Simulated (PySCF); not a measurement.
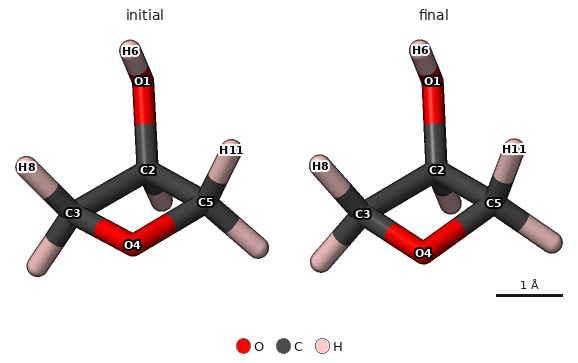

The structure of C₃H₆O₂ before (left) and after (right) a relaxation, at one scale.

The picture is a stick view, seen from a free direction.

The start comes from GFN2-xTB.

Theory: PBE0-D3(BJ)/def2-SVP geometry optimisation, gas phase in PySCF. 

Question: What changed between the two?

Answer: The largest move after the best rigid fit is that of an O atom, 0.15 Å. Largest moves by element: O 0.15 Å, H 0.11 Å, C 0.01 Å. Near-neighbour distances that change, for instance: C–H 1.095 → 1.109 Å, C–O 1.430 → 1.423 Å, C–O 1.389 → 1.384 Å. Over 7 geometry steps the energy falls by 0.029 eV. The run took about 60 core-seconds on a shared host.
